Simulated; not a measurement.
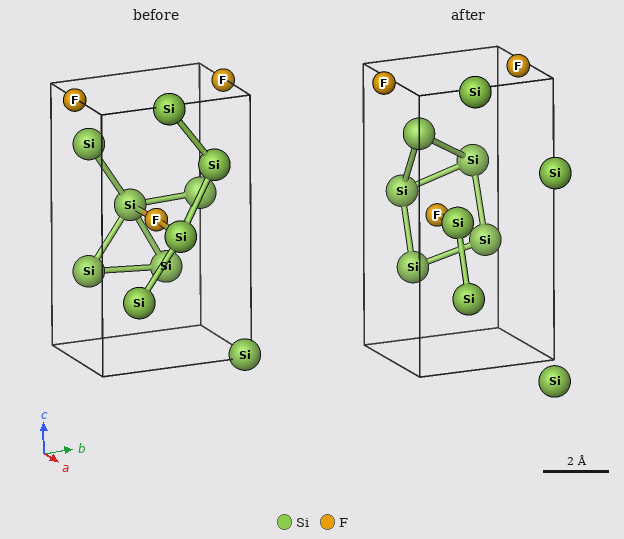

The structure of solid Si4F (a generated structure, set up in P1) (coarse preliminary run) before (left) and after (right) a relaxation, at one scale.

A ball-and-stick model of the cell of the calculation, seen slightly off an axis.

Method: DFT PBE, scalar-relativistic, plane waves, PAW. Set-up: plane-wave cutoff 420 eV; k-point mesh 6 × 4 × 4; occupations gaussian; smearing width 0.2 eV; no spin polarisation; cell and atoms relaxed; force threshold 0.025 eV/Å; at most 60 steps.

**Describe what moved and what it gained.**

The run was cut off at its time limit before the relaxation converged, so the last structure is only a point on the way. A Si atom moves most relative to the cell: 1.55 Å roughly along [3 1 0]. Largest moves by element: Si 1.55 Å, F 0.94 Å. Cell: a 3.957 → 4.400 Å (+11.2 %), b 5.045 → 4.564 Å (−9.5 %), c 8.479 → 9.180 Å (+8.3 %), α 89.0° → 89.8°, β 90.7° → 87.9°, γ 89.5° → 89.9°. Volume +8.9 %. Some distances before and after: Si–Si 4.926 → 2.539 Å, Si–Si 4.459 → 3.015 Å, Si–Si 2.482 → 3.875 Å, Si–Si 4.228 → 2.859 Å. Near contacts open: F–Si (1.98 → 2.75 Å), F–Si (2.03 → 2.82 Å), Si–Si (2.31 → 3.45 Å). Bond angles that change, for instance: Si–Si–Si 119.9° → 174.2°, Si–Si–Si 129.0° → 77.0°, Si–Si–Si 118.7° → 69.2°. The space group stays P1 (No. 1). Over 25 accepted moves (26 points after the start) the energy falls by 333 meV per atom. Largest force component: 1.7 eV/Å at the start, 0.51 eV/Å at the end. The pressure goes from 4.62 to −0.15 GPa. The line search rejected the trial step at point 19 of the run, counted from 0.

Time and hardware: the PBE cell relaxation behind this (10 atoms in its input) was stopped at its time limit after 6.9 min of wall time on one thread of Intel Xeon 6975P-C (Granite Rapids), with a peak memory of 0.65 GiB. Launch command: `dft run input.yaml --threads 1 --pin off --max-ram 2560MiB --backend cpu --events-out ev --progress --plain --runs-dir out`. The host was shared, and the program was a development build.
